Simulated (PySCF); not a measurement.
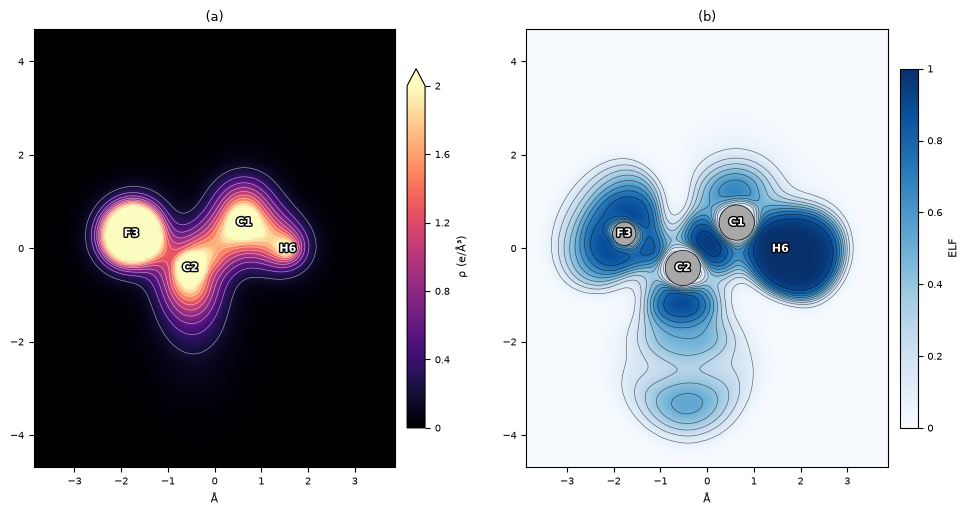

The picture shows: C3H3FN (SMILES C[C-](F)C#N) (charge −1). (a) electron density; (b) ELF on the plane of atoms C2, C1 and H6. Grey discs cover the atomic cores in the ELF map.

Geometry: GFN2-xTB.

Method: PBE0/def2-SVPD, SCF density, gas phase in PySCF 2.14.0.

Input

```
{"job": {"kind": "uv", "xc": "PBE0", "basis": "def2-SVPD", "nstates": 6, "ntriplets": 2}, "charge": -1, "multiplicity": 1}
C     -0.951950    -0.126090    -0.087751
C      0.417933     0.497681    -0.153981
F      0.438947     1.711618     0.646932
C      1.528495    -0.284833    -0.018785
N      2.508706    -0.915386    -0.156942
H     -0.943010    -1.050684    -0.667658
H     -1.290003    -0.369946     0.936241
H     -1.700060     0.547053    -0.522621
```

Run with:

```sh
OMP_NUM_THREADS=1 python probes_run.py task.json out
```

Q: Interpret the plot.

A:
- The section cuts through C, F and H sites.
- C–F (1.45 Å): ρ at the midpoint is about 1.7 e/Å³, with its minimum of 1.3 e/Å³ about 0.5 Å from C; the ELF peaks at about 0.85 between the atoms: a polar covalent bond.
- C–H (1.09 Å): the density is about 1.9 e/Å³ at the midpoint; the ELF climbs to about 1 towards the hydrogen, as it does in any bond to H (an ordinary covalent bond to hydrogen).
- C–C (1.51 Å): the density is about 1.7 e/Å³ at the midpoint; the ELF peaks at about 0.95 between the atoms, as expected for a covalent bond.
- The ELF also peaks beside F3, away from the bonds: lone-pair regions.

Time and hardware: the TDDFT PBE0/def2-SVPD run behind this (8 atoms in its input) took 15 s on one thread of Arm Neoverse N1, with a peak memory of 0.55 GiB. The host was shared, so the time is rough.
